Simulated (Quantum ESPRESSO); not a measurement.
# Electron bands of P

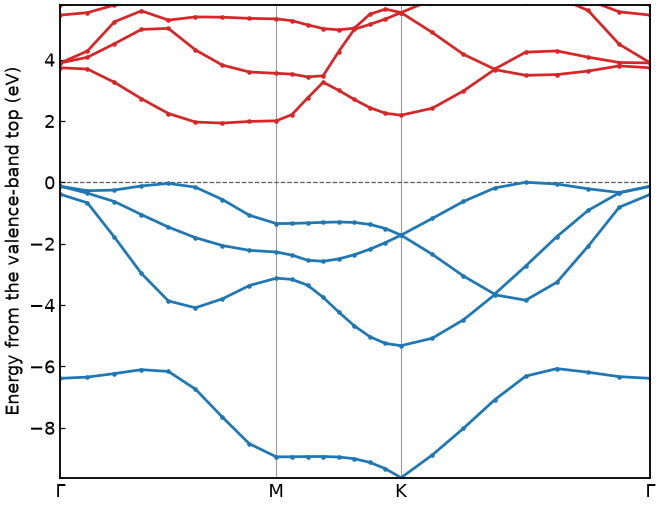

A single layer of P with a hexagonal cell, 1.2 Å from its lowest to its highest nuclei, with a = 3.283 Å in the plane. The plot shows bands taken from a PBE calculation by Quantum ESPRESSO (a plane-wave cutoff of 490 eV). Dots are the computed points. Zero is the top of the valence band.

On the lines shown, the highest filled state is between K and Γ (about 50 % of the way from K), the lowest empty one between M and Γ (about 25 % of the way from M). That makes an indirect gap of 1.93 eV. Vertical transitions start at 2.12 eV, between M and Γ (about 37 % of the way from M). The top valence bands (3 of them) reach down to −5.3 eV. PBE as a rule gives too small a gap, so the measured one is probably larger.

| point | highest filled (eV) | lowest empty (eV) | difference (eV) |
| --- | --- | --- | --- |
| Γ | −0.13 | 3.73 | 3.86 |
| M | −1.35 | 2.00 | 3.35 |
| K | −1.72 | 2.19 | 3.91 |

Measured cost of this study's runs, whether or not they are used above (Quantum ESPRESSO's pw.x, PBE, P, 2 atoms, cutoff 36 Ry), all on 4 MPI ranks of Arm Neoverse V1, shared host:

| run | k-mesh | wall time |
| --- | --- | --- |
| SCF | 12×12×1 | 3.7 s |
| bands at fixed density | – | 2.5 s |

Each time is that of one step. Some steps read the files of earlier runs, which need not all be listed here.

[This study's Quantum ESPRESSO runs used version 7.5.]
